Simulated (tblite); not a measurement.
**Run report: CH$_{5}$GeN, geometry relaxation**

System: CH$_{5}$GeN, SMILES N=[CH][GeH3].
Method: GFN2-xTB, R-SCC (tblite 0.8.0).

The geometry comes from this level: GFN2-xTB.

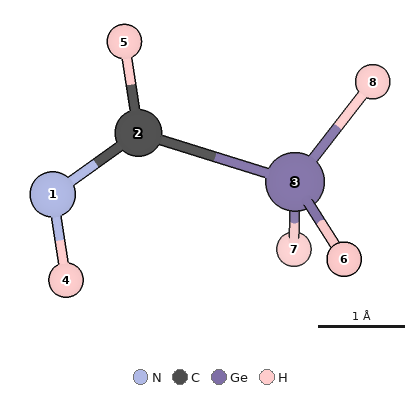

The structure as given in the input (ball-and-stick view, seen at a tilt; atoms are numbered from 1 in the order of the input). Sticks mark near contacts. Bond lengths as drawn: C–Ge 1.99 Å, C–H 1.09 Å, C–N 1.25 Å, Ge–H 1.49 to 1.50 Å and H–N 1.02 Å.

The input (xtb_job.py)
```python
"""GFN2-xTB geometry optimisation"""
import json
import numpy as np
from tblite.interface import Calculator
from tblite.interface import symbols_to_numbers
from scipy.optimize import minimize

symbols = list(map(str, np.loadtxt("molecule.xyz", skiprows=2, usecols=0, dtype=str, ndmin=1)))
numbers = np.array(symbols_to_numbers(symbols))
positions = np.loadtxt("molecule.xyz", skiprows=2, usecols=(1, 2, 3), ndmin=2) / 0.5291772

calc = Calculator("GFN2-xTB", numbers, positions, charge=0, uhf=0)
calc.set("verbosity", 0)
calc.set("accuracy", 0.01)
last, frames, energies, grads = [None], [], [], []

def fun(x):
    calc.update(x.reshape(-1, 3))
    last[0] = calc.singlepoint(last[0])
    return float(last[0].get('energy')), last[0].get('gradient').ravel()

def show(x):
    e, g = fun(x)
    frames.append(x.reshape(-1, 3).tolist())
    energies.append(e)
    grads.append(g.reshape(-1, 3).tolist())
    print(f"{len(energies) - 1:4d} {e:16.9f} {np.abs(g).max():12.3e} {np.linalg.norm(g):12.3e}")

print("step      energy/Eh       max grad     grad norm")
show(positions.ravel())
opt = minimize(fun, positions.ravel(), jac=True, method="BFGS", callback=show, options={"gtol": 3e-05, "maxiter": 500})
print("converged:", opt.success, "-", opt.message)
fun(opt.x)
result = last[0]
final = opt.x.reshape(-1, 3)
print("final geometry (angstrom)")
for s, p in zip(symbols, final * 0.529177210903):
    print(f"{s:<2} {p[0]:12.6f} {p[1]:12.6f} {p[2]:12.6f}")
print(f"total energy: {result.get('energy') * 2625.4996:.8f} kJ/mol")
eps = np.atleast_2d(result.get("orbital-energies")) * 27.211386
occ = np.atleast_2d(result.get("orbital-occupations"))
filled = occ.sum(axis=0) if eps.shape[0] == 1 else occ[0]
homo = np.nonzero(filled > 0.5)[0].max()
print("  MO   occupation   energy/eV")
for i in range(max(0, homo - 4), min(eps.shape[1], homo + 5)):
    print(f"{i + 1:4d} {filled[i]:10.4f} {eps[0, i]:12.4f}")
mu = result.get("dipole") * 2.541746
print(f"dipole: {np.linalg.norm(mu):.4f} D, components " + " ".join(f"{c:.4f}" for c in mu))
q = result.get("charges")
print("Charges:", " ".join(f"{s}{i + 1}={c:+.4f}" for i, (s, c) in enumerate(zip(symbols, q))))
out = {k: np.asarray(result.get(k)).tolist() for k in ("energy", "gradient", "charges", "dipole", "orbital-energies", "orbital-occupations")}
out.update(symbols=symbols, positions=(positions * 0.529177210903).tolist(), final=final.tolist(), frames=frames, step_energies=energies, grads=grads, success=bool(opt.success))
json.dump(out, open("results.json", "w"))
```

File molecule.xyz
```
8
start geometry
N     -1.478170     0.447820    -1.136450
C     -0.281490     0.586240    -0.795350
Ge     0.686780    -0.334040     0.673290
H     -2.013530    -0.224320    -0.584320
H      0.290680     1.303040    -1.383170
H      0.036930    -0.061250     1.993000
H      0.644440    -1.818890     0.491030
H      2.114360     0.101410     0.741970
```

Hardware: 1 thread of Intel Xeon @ 2.70GHz, 189 GiB of memory available, shared host.

Launch command:
```bash
python xtb_job.py
```

Log
```
step      energy/Eh       max grad     grad norm
   0     -9.471587957    2.039e-04    4.640e-04
   1     -9.471588136    1.611e-04    3.412e-04
   2     -9.471588371    9.399e-05    2.154e-04
   3     -9.471588453    9.813e-05    2.298e-04
   4     -9.471588548    1.363e-04    2.428e-04
   5     -9.471588675    1.250e-04    2.320e-04
   6     -9.471588766    6.952e-05    1.858e-04
   7     -9.471588819    6.611e-05    1.472e-04
   8     -9.471588854    7.350e-05    1.390e-04
   9     -9.471588893    9.904e-05    1.477e-04
  10     -9.471588938    8.837e-05    1.492e-04
  11     -9.471588975    5.325e-05    1.217e-04
  12     -9.471588995    4.548e-05    8.952e-05
  13     -9.471589007    3.181e-05    7.652e-05
  14     -9.471589018    3.676e-05    7.428e-05
  15     -9.471589028    4.391e-05    7.094e-05
  16     -9.471589036    4.287e-05    6.533e-05
  17     -9.471589043    2.834e-05    6.550e-05
converged: True - Optimization terminated successfully.
final geometry (angstrom)
N     -1.478455     0.448135    -1.137019
C     -0.282006     0.586511    -0.795663
Ge     0.687190    -0.333924     0.673121
H     -2.015487    -0.223932    -0.586521
H      0.289464     1.303592    -1.383645
H      0.038421    -0.061757     1.994245
H      0.645130    -1.819289     0.492544
H      2.115744     0.100673     0.742938
total energy: -24867.65324497 kJ/mol
  MO   occupation   energy/eV
   5     2.0000     -13.1756
   6     2.0000     -13.1518
   7     2.0000     -12.2147
   8     2.0000     -12.1621
   9     2.0000     -10.2270
  10     0.0000      -7.3080
  11     0.0000      -3.7463
  12     0.0000      -3.3301
  13     0.0000      -2.9702
dipole: 1.3809 D, components 0.8784 -0.4971 0.9424
Charges: N1=-0.2758 C2=+0.0445 Ge3=+0.0795 H4=+0.1526 H5=+0.0513 H6=-0.0172 H7=-0.0173 H8=-0.0176
```

Trajectory as extended XYZ (Å, eV, eV/Å), 13 of the 18 frames kept, from step=0 to step=17
```
8
Properties=species:S:1:pos:R:3:forces:R:3 step=0 energy=-257.73504
N    -1.4782    0.4478   -1.1364    0.0079  -0.0006   0.0050
C    -0.2815    0.5862   -0.7954    0.0000   0.0039  -0.0034
Ge    0.6868   -0.3340    0.6733   -0.0049  -0.0017  -0.0092
H    -2.0135   -0.2243   -0.5843   -0.0058   0.0010  -0.0055
H     0.2907    1.3030   -1.3832   -0.0066  -0.0013  -0.0016
H     0.0369   -0.0612    1.9930   -0.0018   0.0001   0.0097
H     0.6444   -1.8189    0.4910    0.0007  -0.0030   0.0026
H     2.1144    0.1014    0.7420    0.0105   0.0017   0.0024
8
Properties=species:S:1:pos:R:3:forces:R:3 step=1 energy=-257.73504
N    -1.4781    0.4478   -1.1364    0.0008  -0.0008   0.0022
C    -0.2815    0.5863   -0.7954    0.0039   0.0026  -0.0005
Ge    0.6867   -0.3341    0.6732   -0.0026  -0.0007  -0.0060
H    -2.0136   -0.2243   -0.5844   -0.0050   0.0011  -0.0052
H     0.2906    1.3030   -1.3832   -0.0052   0.0004  -0.0027
H     0.0369   -0.0612    1.9931   -0.0009  -0.0003   0.0076
H     0.6444   -1.8189    0.4911    0.0006  -0.0032   0.0024
H     2.1145    0.1014    0.7420    0.0083   0.0009   0.0022
8
Properties=species:S:1:pos:R:3:forces:R:3 step=3 energy=-257.73505
N    -1.4780    0.4478   -1.1363   -0.0035   0.0014  -0.0023
C    -0.2814    0.5864   -0.7954    0.0000  -0.0011   0.0011
Ge    0.6866   -0.3341    0.6729    0.0047   0.0009   0.0050
H    -2.0139   -0.2243   -0.5847   -0.0029   0.0004  -0.0031
H     0.2903    1.3031   -1.3834   -0.0015   0.0035  -0.0042
H     0.0369   -0.0613    1.9935    0.0021  -0.0015   0.0001
H     0.6445   -1.8191    0.4912    0.0003  -0.0021   0.0019
H     2.1149    0.1015    0.7421    0.0008  -0.0014   0.0015
8
Properties=species:S:1:pos:R:3:forces:R:3 step=4 energy=-257.73505
N    -1.4780    0.4478   -1.1363   -0.0040   0.0011  -0.0026
C    -0.2814    0.5864   -0.7954   -0.0006  -0.0003  -0.0002
Ge    0.6867   -0.3341    0.6729    0.0055   0.0004   0.0070
H    -2.0141   -0.2242   -0.5848   -0.0018   0.0007  -0.0027
H     0.2902    1.3032   -1.3835   -0.0014   0.0023  -0.0026
H     0.0369   -0.0613    1.9937    0.0030  -0.0017  -0.0020
H     0.6445   -1.8192    0.4913    0.0004  -0.0006   0.0018
H     2.1151    0.1015    0.7422   -0.0011  -0.0019   0.0013
8
Properties=species:S:1:pos:R:3:forces:R:3 step=6 energy=-257.73506
N    -1.4780    0.4480   -1.1364   -0.0016   0.0001  -0.0018
C    -0.2814    0.5865   -0.7955   -0.0015   0.0015  -0.0022
Ge    0.6870   -0.3341    0.6732    0.0018  -0.0011   0.0028
H    -2.0146   -0.2241   -0.5854    0.0003   0.0013  -0.0016
H     0.2898    1.3035   -1.3840   -0.0018  -0.0019   0.0025
H     0.0371   -0.0615    1.9940    0.0036  -0.0013  -0.0028
H     0.6446   -1.8195    0.4916    0.0010   0.0034   0.0020
H     2.1155    0.1013    0.7425   -0.0018  -0.0020   0.0012
8
Properties=species:S:1:pos:R:3:forces:R:3 step=7 energy=-257.73506
N    -1.4781    0.4480   -1.1364   -0.0001   0.0001  -0.0014
C    -0.2815    0.5865   -0.7955   -0.0016   0.0006  -0.0010
Ge    0.6872   -0.3341    0.6733   -0.0008  -0.0007  -0.0013
H    -2.0147   -0.2241   -0.5855    0.0002   0.0010  -0.0012
H     0.2896    1.3035   -1.3841   -0.0013  -0.0020   0.0029
H     0.0372   -0.0616    1.9940    0.0029  -0.0008  -0.0012
H     0.6446   -1.8195    0.4917    0.0011   0.0034   0.0019
H     2.1156    0.1013    0.7425   -0.0005  -0.0016   0.0012
8
Properties=species:S:1:pos:R:3:forces:R:3 step=8 energy=-257.73506
N    -1.4781    0.4481   -1.1365    0.0004   0.0002  -0.0012
C    -0.2815    0.5865   -0.7955   -0.0014  -0.0005   0.0004
Ge    0.6872   -0.3341    0.6734   -0.0022   0.0002  -0.0038
H    -2.0147   -0.2241   -0.5856   -0.0002   0.0006  -0.0009
H     0.2896    1.3035   -1.3841   -0.0004  -0.0013   0.0024
H     0.0373   -0.0616    1.9940    0.0023  -0.0004   0.0002
H     0.6446   -1.8195    0.4918    0.0012   0.0025   0.0018
H     2.1156    0.1012    0.7426    0.0003  -0.0013   0.0012
8
Properties=species:S:1:pos:R:3:forces:R:3 step=10 energy=-257.73507
N    -1.4782    0.4481   -1.1367   -0.0001   0.0000  -0.0008
C    -0.2817    0.5865   -0.7956   -0.0006  -0.0019   0.0021
Ge    0.6873   -0.3341    0.6733   -0.0023   0.0027  -0.0045
H    -2.0149   -0.2240   -0.5859   -0.0015  -0.0005  -0.0004
H     0.2894    1.3035   -1.3840    0.0020   0.0011   0.0006
H     0.0377   -0.0618    1.9939    0.0009   0.0004   0.0019
H     0.6448   -1.8193    0.4921    0.0009  -0.0012   0.0007
H     2.1157    0.1010    0.7428    0.0006  -0.0006   0.0004
8
Properties=species:S:1:pos:R:3:forces:R:3 step=11 energy=-257.73507
N    -1.4783    0.4481   -1.1368   -0.0007  -0.0003  -0.0003
C    -0.2818    0.5865   -0.7956   -0.0002  -0.0011   0.0011
Ge    0.6873   -0.3341    0.6732   -0.0011   0.0027  -0.0022
H    -2.0150   -0.2239   -0.5861   -0.0017  -0.0008  -0.0003
H     0.2893    1.3035   -1.3839    0.0026   0.0015   0.0003
H     0.0379   -0.0618    1.9940    0.0006   0.0007   0.0016
H     0.6449   -1.8192    0.4923    0.0006  -0.0023   0.0001
H     2.1157    0.1009    0.7429   -0.0001  -0.0004  -0.0003
8
Properties=species:S:1:pos:R:3:forces:R:3 step=13 energy=-257.73507
N    -1.4783    0.4482   -1.1369   -0.0007  -0.0005   0.0000
C    -0.2819    0.5865   -0.7956   -0.0003   0.0009  -0.0012
Ge    0.6872   -0.3340    0.6731    0.0003   0.0001   0.0015
H    -2.0152   -0.2239   -0.5863   -0.0012  -0.0006  -0.0005
H     0.2893    1.3035   -1.3839    0.0016   0.0005   0.0010
H     0.0381   -0.0619    1.9941    0.0007   0.0008   0.0004
H     0.6450   -1.8192    0.4924    0.0004  -0.0011  -0.0003
H     2.1158    0.1008    0.7430   -0.0008  -0.0001  -0.0009
8
Properties=species:S:1:pos:R:3:forces:R:3 step=14 energy=-257.73507
N    -1.4784    0.4481   -1.1369   -0.0003  -0.0003   0.0000
C    -0.2819    0.5865   -0.7956   -0.0003   0.0012  -0.0014
Ge    0.6872   -0.3339    0.6731    0.0002  -0.0014   0.0019
H    -2.0153   -0.2239   -0.5863   -0.0006  -0.0003  -0.0007
H     0.2893    1.3035   -1.3838    0.0008  -0.0001   0.0012
H     0.0382   -0.0619    1.9941    0.0006   0.0008   0.0002
H     0.6450   -1.8192    0.4925    0.0003  -0.0001  -0.0002
H     2.1158    0.1008    0.7430   -0.0006   0.0001  -0.0010
8
Properties=species:S:1:pos:R:3:forces:R:3 step=16 energy=-257.73507
N    -1.4784    0.4481   -1.1370    0.0004   0.0004  -0.0004
C    -0.2820    0.5865   -0.7956   -0.0001   0.0000   0.0004
Ge    0.6872   -0.3339    0.6731   -0.0005  -0.0022   0.0007
H    -2.0154   -0.2239   -0.5865    0.0003   0.0001  -0.0009
H     0.2894    1.3036   -1.3837   -0.0006  -0.0003   0.0007
H     0.0383   -0.0618    1.9942    0.0003   0.0008   0.0006
H     0.6451   -1.8193    0.4925    0.0001   0.0008   0.0000
H     2.1158    0.1007    0.7430    0.0001   0.0005  -0.0011
8
Properties=species:S:1:pos:R:3:forces:R:3 step=17 energy=-257.73507
N    -1.4785    0.4481   -1.1370    0.0006   0.0006  -0.0006
C    -0.2820    0.5865   -0.7957    0.0001  -0.0009   0.0015
Ge    0.6872   -0.3339    0.6731   -0.0006  -0.0014  -0.0001
H    -2.0155   -0.2239   -0.5865    0.0006   0.0002  -0.0010
H     0.2895    1.3036   -1.3837   -0.0009  -0.0002   0.0004
H     0.0384   -0.0618    1.9943    0.0001   0.0007   0.0008
H     0.6451   -1.8193    0.4925    0.0000   0.0003   0.0000
H     2.1157    0.1007    0.7429    0.0002   0.0005  -0.0011
```

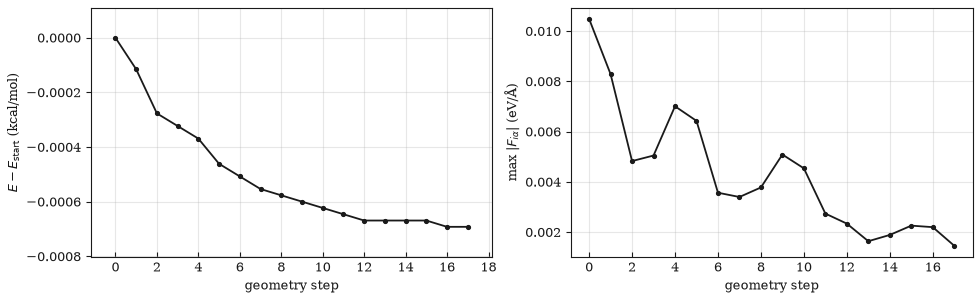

Progress of the relaxation, step by step (steps are counted from 0). The energy falls by next to nothing (0.0 kcal/mol) in 17 geometry steps. Largest force component: 0.01 eV/Å at the start, 0.0015 eV/Å at the end. The atoms keep their places after the best rigid fit (all moves are under 0.005 Å).

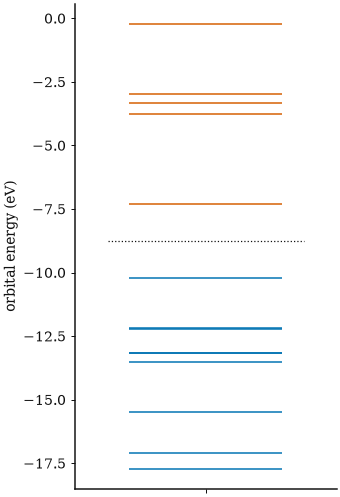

Orbital energies near the frontier; the dotted line parts filled from empty levels, and levels within 0.02 eV of each other stand side by side. Highest filled −10.23 eV, lowest empty −7.31 eV, 2.92 eV apart.

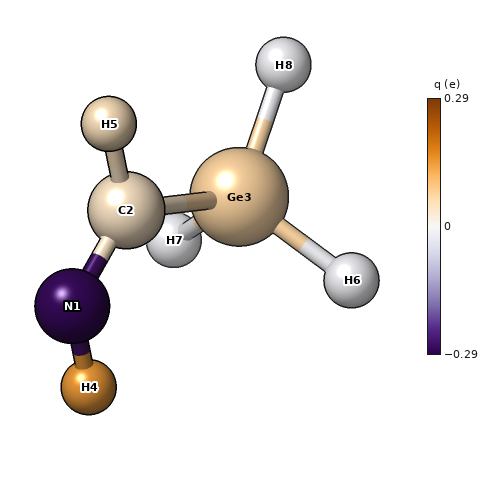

Mulliken charges, as the colour of each atom (ball-and-stick view, seen at a tilt; atoms are numbered from 1 in the order of the input). By element: N −0.28, C +0.04, Ge +0.08 and H −0.02 to +0.15 e.

Summary

```csv
quantity,value
outcome,converged
total energy,−9.471589 hartree
basis functions,22
largest force,0.002 eV/Å
HOMO,−10.23 eV
LUMO,−7.31 eV
dipole moment,1.38 D
wall time,0.68 s
peak memory,0.08 GiB
```
